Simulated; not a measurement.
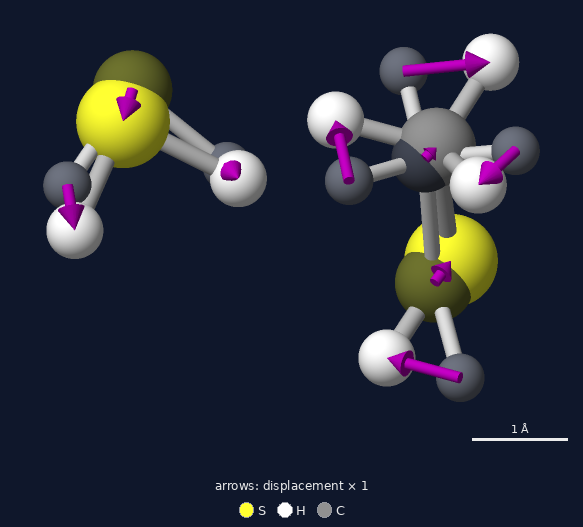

This is a relaxation of CH$_{6}$S$_{2}$ (coarse preliminary run). The starting structure is drawn faded, the final one solid; purple arrows show the displacements, at their true length. The two geometries are superimposed by the best rigid fit.

A ball-and-stick model, seen at a tilt.

These are results of an electronic-structure code, RKS PBE-D4/def2-SVP, not measurements. Settings: force threshold 0.03 eV/Å; at most 250 steps.

### Atoms of which element are displaced furthest, and by how much?

Hydrogen: up to 0.94 Å, against 0.37 Å for sulfur.

### What did the optimiser do to the structure, and how much energy did it gain?

The energy falls by 4.03 kcal/mol in 14 accepted moves (16 points after the start). The largest force component goes from 1 to 0.023 eV/Å. The line search rejected the trial steps at points 6, 14 of the run, counted from 0. The largest move after the best rigid fit is that of an H atom, 0.94 Å. By element the largest moves are H 0.94 Å, S 0.37 Å, C 0.17 Å. Some distances before and after: H–S 1.326 → 1.377 Å, C–H 1.085 → 1.108 Å, C–S 1.823 → 1.830 Å. Among the angles between lasting bonds that change: S–C–H 109.6° → 111.7°. The run took 6.5 s on 4 threads of Intel Xeon 6975P-C, on a shared host.

Limits of the set-up: the start holds two separate molecules, 2.7 Å apart at their closest, whose relative position is a soft coordinate.
